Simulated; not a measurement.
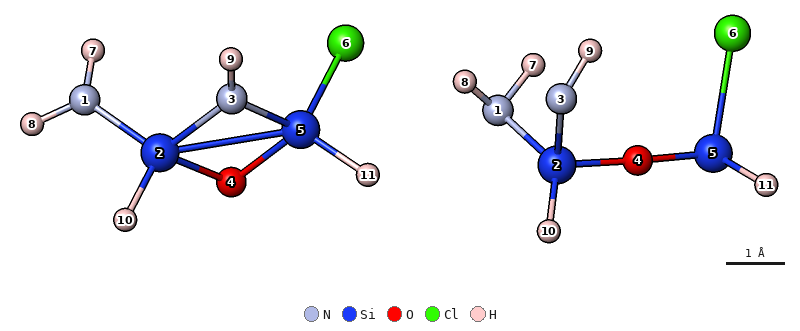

Two geometries of Si$_{2}$N$_{2}$H$_{5}$OCl, drawn at one scale. One is the start of a relaxation, the other its converged end. The picture is a ball-and-stick view, seen at a tilt.

Theory: RKS B3LYP-D4/def2-SVP. Set-up: no spin polarisation; force threshold 0.02 eV/Å; at most 50 steps.

> Which geometry has the lower energy?

The left one is the relaxed one. The run was meant to prepare an end point of a later path (hydrogen shift) calculation, from a guessed geometry; whether the relaxed structure still is that end point isn't judged here. Over 25 accepted moves (27 points after the start) the energy falls by 178.4 kcal/mol. The largest force component goes from 5.5 to 0.0093 eV/Å. The line search rejected the trial steps at points 22, 25 of the run, counted from 0. N3 moves most after the best rigid fit: 1.31 Å. By element the largest moves are N 1.31 Å, H 1.10 Å, Si 1.04 Å, O 0.66 Å, Cl 0.44 Å. Near-neighbour distances that change, for instance: N3–Si5 3.777 → 1.732 Å, Si2–Si5 3.006 → 2.486 Å, Si2–O4 1.517 → 1.715 Å, O4–Si5 1.492 → 1.680 Å. New bonds form, among them: N3–Si5 (3.78 → 1.73 Å). Bond angles that change, for instance: Si2–O4–Si5 174.3° → 94.2°, N1–Si2–H10 135.9° → 106.4°, Si2–N3–H9 110.4° → 133.6°. Among other motions, torsion angles change about Si2–N3 by about 125°.

Run time: the B3LYP-D4/def2-SVP relaxation behind this (11 atoms in its input) took 90 s on 2 threads of Intel Xeon Platinum 8488C (Sapphire Rapids), with a peak memory of 0.33 GiB. Command: `dft run input.yaml --threads 2 --pin off --max-ram 3072MiB --backend cpu --events-out ev --progress --plain --runs-dir out`. The host was shared with other jobs. The program was a development build.
